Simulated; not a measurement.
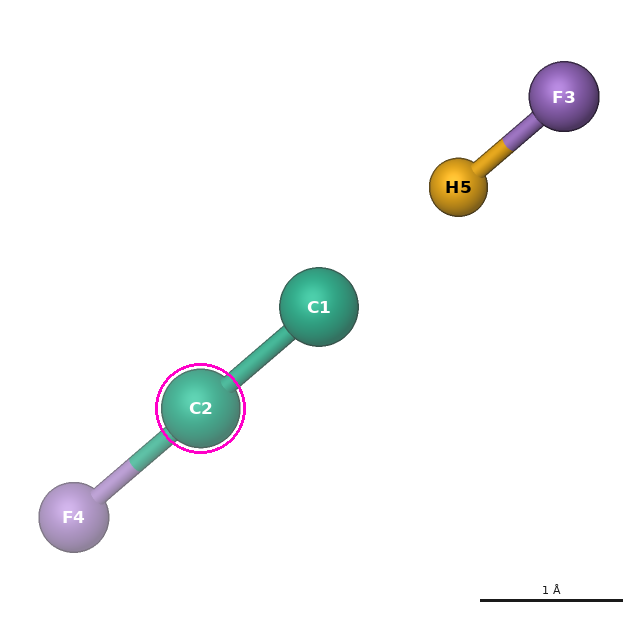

Orthographic view. Distant atoms are faded towards the background colour. The species has charge −1 and is a spin singlet. Computed geometry: PBE0-D4/def2-TZVPD optimisation. No frequency run is at hand to confirm it as a minimum.

**Which atoms are bonded to the circled atom?**

The circled atom is C2; it is bonded to C1, F4.

**Which atom is farthest from the viewer?**

F4, 1.1 Å behind the mean position.

**Which two atoms are farthest apart in space?**

F3 and F4, 5.06 Å.

**Which atom is nearest the viewer?**

F3, 1.1 Å in front of the mean position.

Timing: the PBE0-D4/def2-TZVPD run behind this (5 atoms in its input) took 20 s (wall time) on 2 threads of Intel Xeon 6975P-C. The host was shared with other jobs. The program was a development build.
